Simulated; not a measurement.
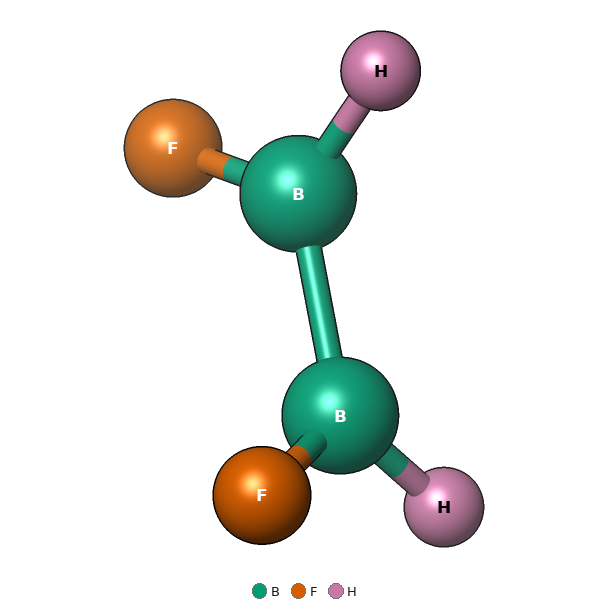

Computed geometry: PBE0-D4/def2-TZVP optimisation. No frequency run is at hand to confirm it as a minimum. Level of theory: RKS PBE0-D4/def2-TZVPP.

Q: Estimate the HOMO energy (Kohn–Sham orbital).

A: −8.15 eV.

Q: What is the HOMO–LUMO gap?

A: 6.60 eV.

Timing: the PBE0-D4/def2-TZVPP run behind this (6 atoms in its input) needed 1.6 s of wall time on 2 threads of Arm Neoverse V2. The host was shared with other jobs. The program was a development build.
